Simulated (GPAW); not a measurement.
# SiH4 (silane): a chain of runs

We compute a geometry optimisation (optPBE-vdW/plane waves), then the harmonic vibrations (optPBE-vdW/plane waves) of SiH4 (silane). Input form: an ASE script.

Program for the calculation: GPAW 26.7.0.

1 further run of the same task is left out (set aside as unsound or not needed).

### Step 1. Starting point

The species is SiH4 (5 atoms), meant as a singlet with charge 0. SMILES: `[SiH4]`. All atoms were displaced at random from a relaxed shape. The run starts from this shape.

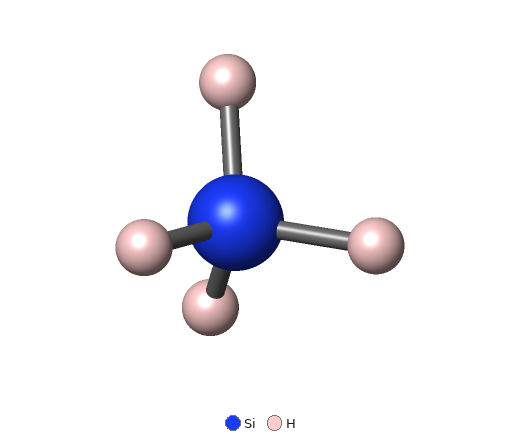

Viewed from a chosen angle; silicon blue, hydrogen pink.

### Step 2. A geometry optimisation at optPBE-vdW/plane waves (scalar-relativistic datasets, plane-wave cutoff 500 eV) (run 1)

molecule.sdf

```

     RDKit          3D

  5  4  0  0  0  0  0  0  0  0999 V2000
   -0.0377    0.0243   -0.0050 Si  0  0  0  0  0  4  0  0  0  0  0  0
    1.0001   -0.7229    0.9294 H   0  0  0  0  0  0  0  0  0  0  0  0
   -1.3491    0.0777    0.6716 H   0  0  0  0  0  0  0  0  0  0  0  0
   -0.1200   -0.7820   -1.3095 H   0  0  0  0  0  0  0  0  0  0  0  0
    0.4722    1.4074   -0.2983 H   0  0  0  0  0  0  0  0  0  0  0  0
  2  1  1  0
  3  1  1  0
  4  1  1  0
  5  1  1  0
M  END
$$$$
```

run.py

```python
from ase.io import read, write
from ase.optimize import BFGSLineSearch
from gpaw import GPAW, PW

# Set up the molecule
mol = read('molecule.sdf')
mol.set_cell([12.0, 12.0, 12.0])
mol.center()

# Calculator
dft = GPAW(mode=PW(500),
           xc={'name': 'optPBE-vdW', 'backend': 'libvdwxc'},
           maxiter=120,
           symmetry='off',
           txt='-')
mol.calc = dft

opt = BFGSLineSearch(mol, trajectory='molecule.traj')
converged = opt.run(fmax=0.01, steps=40)
print('Converged:', converged)
print(f'Final energy = {mol.get_potential_energy():.5f} eV')
print(f'r(H1-Si0): {mol.get_distance(1, 0):.4f} Ang')
print(f'r(H4-Si0) = {mol.get_distance(4, 0):.4f} Ang')
write('relaxed.xyz', mol)
```

Run with:

```bash
$ OMP_NUM_THREADS=1 python run.py
```

The program printed:

```text
__  _  _
 | _ |_)|_||  |
 |__||  | ||/\| - 26.7.0

units:  Angstrom and eV
cores:  1
OpenMP: False

Versions:
  Python: 3.12.14
  ASE:    3.29.0
  Numpy:  2.5.5
  Scipy:  1.18.1
  Libxc:  7.0.0

        _gpaw.cpython-312-aarch64-linux-gnu.so

Input parameters:
  mode=PW(ecut=500.0),
  maxiter=120,
  symmetry=Symmetry(point_group=False, time_reversal=False),
  xc=XC(name='optPBE-vdW', backend='libvdwxc')

Diagonalizing LCAO Hamiltonian
Converting LCAO to pw mode
        .----------------------------.
       /|                            |
      / |                            |
     /  |                            |
    /   |                            |
   /    |                            |
  /     |                            |
 *      |                            |
 |      |                            |
 |      |                            |
 |      |       H    H               |
 |      |          Si                |
 |      |                            |
 |      |         H                  |
 |      |                            |
 |      .----------------------------.
 |     /                            /
 |    /                            /
 |   /                            /
 |  /                            /
 | /                            /
 |/                            /
 *----------------------------*

Atoms  # Å, Bohr magnetons
|   | symbol |        x |        y |        z |    initial magnetic moments |
|---|--------|----------|----------|----------|-----------------------------|
| 0 |     Si | 6.136800 | 5.711600 | 6.185050 | ( 0.0000,  0.0000,  0.0000) |
| 1 |      H | 7.174600 | 4.964400 | 7.119450 | ( 0.0000,  0.0000,  0.0000) |
| 2 |      H | 4.825400 | 5.765000 | 6.861650 | ( 0.0000,  0.0000,  0.0000) |
| 3 |      H | 6.054500 | 4.905300 | 4.880550 | ( 0.0000,  0.0000,  0.0000) |
| 4 |      H | 6.646700 | 7.094700 | 5.891750 | ( 0.0000,  0.0000,  0.0000) |

Unit cell  # Å
| periodic |         x |         y |         z |   lengths |    angles |
|----------|-----------|-----------|-----------|-----------|-----------|
|       no | 12.000000 |  0.000000 |  0.000000 | 12.000000 | 90.000000 |
|       no |  0.000000 | 12.000000 |  0.000000 | 12.000000 | 90.000000 |
|       no |  0.000000 |  0.000000 | 12.000000 | 12.000000 | 90.000000 |

Number of symmetries: 1
Symmetry operations  # r_c * U_cc + t_c -> r_c
|   | kind |            matrix            |
|---|------|------------------------------|
| 0 |  E   |  1, 0, 0,  0, 1, 0,  0, 0, 1 |

BZ-sampling:
  Number of BZ points: 1
  Number of IBZ points: 1

  Monkhorst-Pack size: [1, 1, 1]
  Monkhorst-Pack shift: [0, 0, 0]

K-points  # in reciprocal-cell coordinates
|   |                                coordinates |     weight |
|---|--------------------------------------------|------------|
| 0 | (  0.00000000,   0.00000000,   0.00000000) | 1.00000000 |

Plane wave coefficients: 21910
Cutoff: 500.0 eV

Spin-components: 1 (collinear spins)
Bands:           8
Projectors:      17
Spin-degeneracy: 2
Datatype:        float64

  Storage: CPU
  Wave functions: 2_804_480 bytes (2_804_480 per core)
  Projectors: 7_712_320 bytes (7_712_320 per core)

Parallelization:
  kpt:    1
  domain: 1
  band:   1

Density:
  Valence electrons: 8.0
  Components: 1
  Grid points: [63 63 63]
  Charge: 0.0  # |e|

Potential:
  Grid points: [63 63 63]

species:
  Si:
    name:    Silicon
    Z:       14.0
    valence: 4
    core:    10
    charge:  0.0  # [|e|]
    file:    Si.PBE.gz
    compensation charges:
      type: gauss
      rc: 0.33  # [Å]
      lmax: 2
    cutoffs:
      filter: 1.86  # [Å]
      core: 2.06  # [Å]
    projectors
    | kind |    occ | energy [eV] | rcut [Å] |
    |------|--------|-------------|----------|
    |   3s |  2.000 |     -10.812 |    1.058 |
    |   3p |  2.000 |      -4.081 |    1.058 |
    |    s |        |      16.399 |    1.058 |
    |    p |        |      23.130 |    1.058 |
    |    d |        |       0.000 |    1.058 |

    Using partial waves for Si as LCAO basis

  H:
    name:    Hydrogen
    Z:       1.0
    valence: 1
    core:    0
    charge:  0.0  # [|e|]
    file:    H.PBE.gz
    compensation charges:
      type: gauss
      rc: 0.15  # [Å]
      lmax: 2
    cutoffs:
      filter: 0.85  # [Å]
      core: 0.53  # [Å]
    projectors
    | kind |    occ | energy [eV] | rcut [Å] |
    |------|--------|-------------|----------|
    |   1s |  1.000 |      -6.494 |    0.476 |
    |    s |        |      20.717 |    0.476 |
    |    p |        |       0.000 |    0.476 |

    Using partial waves for H as LCAO basis

Reference energy: -7936.304899  # eV

eigensolver:
  PPCG
  Converge bands: occupied
  niter=2

density mixing:
  MSR1-Mixer
  Pratt-step length: 0.05
  Maximum mixing coefficient: 0.75
  Old densities: 10
  SVD Regularization: 0.005
  Good broyden scale: 1.0
  Trust region scale: 1.0
  Backstep threshold: 4.0
  History deletion threshold: 6.0
  Fourier metric: weight=20.0, sigma=0.015

occupation numbers:
  # Zero width

poisson solver:
  ecut: 4000.0  # eV

xc functional:
  name: vdW-optPBE with libvdwxc
  Mode: serial
  Semilocal: GGA_X_OPTPBE_VDW+LDA_C_PW with 2 nearest neighbor stencil
  Corresponding non-local functional: vdW-DF
  Local blocksize: 126 x 126 x 126
  PAW datasets: PBE

Initialization done in: 3.432 s

convergence criteria:
- Maximum [total energy] change in last 3 cyles: 0.0005 eV / valence electron
- Maximum integral of absolute [dens]ity change: 0.0001 electrons / valence electron
- Maximum integral of absolute [eigenst]ate change: 4e-08 eV^2 / valence electron
maximum number of iterations: 120

[... 9 lines left out ...]
Converged in 9 steps
[... 12 lines left out ...]
  Free energy:     -27.650413
[... 2 lines left out ...]
dipole moment: (-0.037485, 0.028436, -0.004334)  # |e|*Ang
[... 71 lines left out ...]
convergence criteria:
- Maximum [total energy] change in last 3 cyles: 0.0005 eV / valence electron
[... 13 lines left out ...]
Converged in 9 steps
[... 12 lines left out ...]
  Free energy:     -27.294179
[... 2 lines left out ...]
dipole moment: (0.109367, -0.075374, -0.006539)  # |e|*Ang
[... 69 lines left out ...]
convergence criteria:
- Maximum [total energy] change in last 3 cyles: 0.0005 eV / valence electron
[... 13 lines left out ...]
Converged in 8 steps
[... 12 lines left out ...]
  Free energy:     -27.724641
[... 2 lines left out ...]
dipole moment: (0.006868, -0.003898, -0.002554)  # |e|*Ang
[... 70 lines left out ...]
convergence criteria:
- Maximum [total energy] change in last 3 cyles: 0.0005 eV / valence electron
[... 13 lines left out ...]
Converged in 8 steps
[... 12 lines left out ...]
  Free energy:     -27.722056
[... 2 lines left out ...]
dipole moment: (-0.002911, -0.000798, 0.012574)  # |e|*Ang
[... 69 lines left out ...]
convergence criteria:
- Maximum [total energy] change in last 3 cyles: 0.0005 eV / valence electron
[... 13 lines left out ...]
Converged in 8 steps
[... 12 lines left out ...]
  Free energy:     -27.737180
[... 2 lines left out ...]
dipole moment: (0.002265, -0.002354, 0.004825)  # |e|*Ang
[... 70 lines left out ...]
convergence criteria:
- Maximum [total energy] change in last 3 cyles: 0.0005 eV / valence electron
[... 15 lines left out ...]
Converged in 7 steps
[... 12 lines left out ...]
  Free energy:     -27.734181
[... 2 lines left out ...]
dipole moment: (0.000450, 0.002201, -0.011167)  # |e|*Ang
[... 69 lines left out ...]
convergence criteria:
- Maximum [total energy] change in last 3 cyles: 0.0005 eV / valence electron
[... 15 lines left out ...]
Converged in 7 steps
[... 12 lines left out ...]
  Free energy:     -27.737674
[... 2 lines left out ...]
dipole moment: (0.001757, -0.001139, 0.000443)  # |e|*Ang
[... 70 lines left out ...]
convergence criteria:
- Maximum [total energy] change in last 3 cyles: 0.0005 eV / valence electron
[... 13 lines left out ...]
Converged in 5 steps
[... 12 lines left out ...]
  Free energy:     -27.737900
[... 2 lines left out ...]
dipole moment: (0.000613, -0.000447, 0.000187)  # |e|*Ang
[... 51 lines left out ...]
Atoms  # Å, Bohr magnetons
|   | symbol |        x |        y |        z |    initial magnetic moments |
|---|--------|----------|----------|----------|-----------------------------|
| 0 |     Si | 6.166572 | 5.688820 | 6.187458 | ( 0.0000,  0.0000,  0.0000) |
| 1 |      H | 7.137218 | 5.001372 | 7.086514 | ( 0.0000,  0.0000,  0.0000) |
| 2 |      H | 4.835320 | 5.755682 | 6.853777 | ( 0.0000,  0.0000,  0.0000) |
| 3 |      H | 6.049524 | 4.925620 | 4.911822 | ( 0.0000,  0.0000,  0.0000) |
| 4 |      H | 6.649377 | 7.069418 | 5.898910 | ( 0.0000,  0.0000,  0.0000) |

Unit cell  # Å
| periodic |         x |         y |         z |   lengths |    angles |
|----------|-----------|-----------|-----------|-----------|-----------|
|       no | 12.000000 |  0.000000 |  0.000000 | 12.000000 | 90.000000 |
|       no |  0.000000 | 12.000000 |  0.000000 | 12.000000 | 90.000000 |
|       no |  0.000000 |  0.000000 | 12.000000 | 12.000000 | 90.000000 |

Initialization done in: 3.030 s

convergence criteria:
- Maximum [total energy] change in last 3 cyles: 0.0005 eV / valence electron
- Maximum integral of absolute [dens]ity change: 0.0001 electrons / valence electron
- Maximum integral of absolute [eigenst]ate change: 4e-08 eV^2 / valence electron
maximum number of iterations: 120

SCF iterations
|iter     |     time |      energy | eigst |  dens |
|---------|----------|-------------|-------|-------|
|iter:   1| 00:03:28 |  -27.738029c| -4.04 |       |
|iter:   2| 00:03:32 |  -27.738027c| -5.72 | -2.82 |
|iter:   3| 00:03:35 |  -27.738007c| -6.00 | -2.85 |
|iter:   4| 00:03:38 |  -27.738003c| -6.18 | -3.18 |
|iter:   5| 00:03:41 |  -27.738003c| -7.59c| -3.92 |
|iter:   6| 00:03:44 |  -27.738003c| -8.10c| -4.46c|

Converged in 6 steps
SCF loop duration: 16.372 s (2.729 s/step)
Energy contributions relative to reference atoms: (reference = -7936.304899)

Energy contributions:
  Kinetic:          21.441256
  Coulomb:         -23.808988
  Zero:             -0.010883
  External:          0.000000
  Xc:              -25.359388
  Entropy:           0.000000
  Spinorbit:         0.000000
  ----------------------------
  Free energy:     -27.738003
  Extrapolated:    -27.738003

dipole moment: (-0.001042, 0.000556, -0.000160)  # |e|*Ang

Fermi level: -4.636
Eigenvalues  # (at kpt = [0.000, 0.000, 0.000])
| band index |      eig [eV] | occ [0-2] |
|------------|---------------|-----------|
|          0 |       -13.355 |     2.000 |
|          1 |        -8.486 |     2.000 |
|          2 |        -8.482 |     2.000 |
[... 4 lines of this table left out ...]
|          7 |        -0.101 |     0.000 |

Gap: 7.678 eV
Transition (v -> c):
  (s=0, k=0, n=3, [0.00, 0.00, 0.00]) -> (s=0, k=0, n=4, [0.00, 0.00, 0.00])
No difference between direct/indirect transitions
vacuum-level: 0.156  # V

Forces  # eV/Ang
|        x |        y |        z |
|----------|----------|----------|
|  0.02109 | -0.01173 | -0.00299 |  # Si   0
| -0.00100 |  0.00266 |  0.00173 |  # H    1
| -0.01152 |  0.00147 |  0.00056 |  # H    2
| -0.00629 |  0.00555 |  0.00212 |  # H    3
| -0.00232 |  0.00187 | -0.00143 |  # H    4

Force computation time: 0.690  # s
BFGSLineSearch:    4[  8] hh:mm:ss      -27.738003       0.0243
        .----------------------------.
       /|                            |
      / |                            |
     /  |                            |
    /   |                            |
   /    |                            |
  /     |                            |
 *      |                            |
 |      |                            |
 |      |                            |
 |      |       H    H               |
 |      |          SiH               |
 |      |                            |
 |      |         H                  |
 |      |                            |
 |      .----------------------------.
 |     /                            /
 |    /                            /
 |   /                            /
 |  /                            /
 | /                            /
 |/                            /
 *----------------------------*

Atoms  # Å, Bohr magnetons
|   | symbol |        x |        y |        z |    initial magnetic moments |
|---|--------|----------|----------|----------|-----------------------------|
| 0 |     Si | 6.167377 | 5.688481 | 6.187539 | ( 0.0000,  0.0000,  0.0000) |
| 1 |      H | 7.137471 | 5.001365 | 7.086902 | ( 0.0000,  0.0000,  0.0000) |
| 2 |      H | 4.835000 | 5.755746 | 6.853470 | ( 0.0000,  0.0000,  0.0000) |
| 3 |      H | 6.049001 | 4.925946 | 4.911772 | ( 0.0000,  0.0000,  0.0000) |
| 4 |      H | 6.649158 | 7.069358 | 5.898798 | ( 0.0000,  0.0000,  0.0000) |

Unit cell  # Å
| periodic |         x |         y |         z |   lengths |    angles |
|----------|-----------|-----------|-----------|-----------|-----------|
|       no | 12.000000 |  0.000000 |  0.000000 | 12.000000 | 90.000000 |
|       no |  0.000000 | 12.000000 |  0.000000 | 12.000000 | 90.000000 |
|       no |  0.000000 |  0.000000 | 12.000000 | 12.000000 | 90.000000 |

Initialization done in: 3.035 s

convergence criteria:
- Maximum [total energy] change in last 3 cyles: 0.0005 eV / valence electron
- Maximum integral of absolute [dens]ity change: 0.0001 electrons / valence electron
- Maximum integral of absolute [eigenst]ate change: 4e-08 eV^2 / valence electron
maximum number of iterations: 120

SCF iterations
|iter     |     time |      energy | eigst |  dens |
|---------|----------|-------------|-------|-------|
|iter:   1| 00:03:48 |  -27.738025c| -5.30 |       |
|iter:   2| 00:03:52 |  -27.738024c| -7.05 | -3.46 |
|iter:   3| 00:03:55 |  -27.738021c| -6.18 | -3.49 |
|iter:   4| 00:03:58 |  -27.738021c| -7.98c| -3.93 |
|iter:   5| 00:04:01 |  -27.738021c| -7.99c| -4.31c|

Converged in 5 steps
SCF loop duration: 13.128 s (2.626 s/step)
Energy contributions relative to reference atoms: (reference = -7936.304899)

Energy contributions:
  Kinetic:          21.429523
  Coulomb:         -23.799747
  Zero:             -0.010877
  External:          0.000000
  Xc:              -25.356919
  Entropy:           0.000000
  Spinorbit:         0.000000
  ----------------------------
  Free energy:     -27.738021
  Extrapolated:    -27.738021

dipole moment: (-0.000113, 0.000220, -0.000068)  # |e|*Ang

Fermi level: -4.638
Eigenvalues  # (at kpt = [0.000, 0.000, 0.000])
| band index |      eig [eV] | occ [0-2] |
|------------|---------------|-----------|
|          0 |       -13.355 |     2.000 |
|          1 |        -8.483 |     2.000 |
|          2 |        -8.482 |     2.000 |
[... 4 lines of this table left out ...]
|          7 |        -0.099 |     0.000 |

Gap: 7.682 eV
Transition (v -> c):
  (s=0, k=0, n=3, [0.00, 0.00, 0.00]) -> (s=0, k=0, n=4, [0.00, 0.00, 0.00])
No difference between direct/indirect transitions
vacuum-level: 0.156  # V

Forces  # eV/Ang
|        x |        y |        z |
|----------|----------|----------|
| -0.00181 | -0.00486 |  0.00035 |  # Si   0
|  0.00270 | -0.00007 |  0.00336 |  # H    1
|  0.00181 |  0.00007 | -0.00358 |  # H    2
| -0.00313 |  0.00287 |  0.00101 |  # H    3
|  0.00027 |  0.00180 | -0.00100 |  # H    4

Force computation time: 0.689  # s
BFGSLineSearch:    5[  9] hh:mm:ss      -27.738021       0.0052
Converged: True
Final energy = -27.73802 eV
r(H1-Si0): 1.4907 Ang
r(H4-Si0) = 1.4907 Ang
```

It took 4 min on 1 thread of Arm Neoverse V1, shared host; peak memory 0.99 GiB.

The path in brief:

| step | energy from the first frame kept (eV) | largest force (eV/Å) |
| --- | --- | --- |
| 0 | 0.0000 | 1.5164 |
| 1 | -0.0742 | 0.4231 |
| 2 | -0.0868 | 0.1499 |
| 3 | -0.0873 | 0.0334 |
| 4 | -0.0876 | 0.0243 |
| 5 | -0.0876 | 0.0052 |

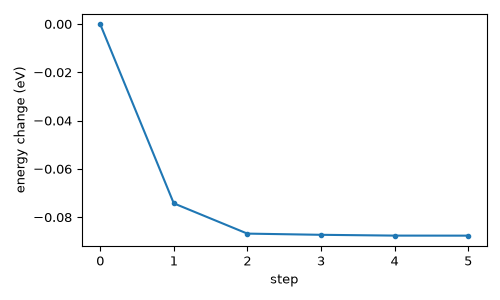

Energy along the run.

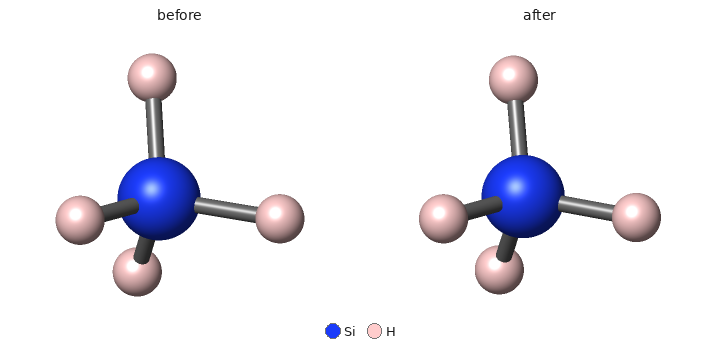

Before and after, at one scale.

After the run. Bond lengths: Si1–H2 1.491 Å, Si1–H3 1.491 Å, Si1–H4 1.491 Å, Si1–H5 1.491 Å. Angles: H2–Si1–H3 109.4°, H2–Si1–H4 109.4°, H2–Si1–H5 109.5°, H3–Si1–H4 109.5°, H3–Si1–H5 109.5°, H4–Si1–H5 109.5°.

[end of part 1 of 2]
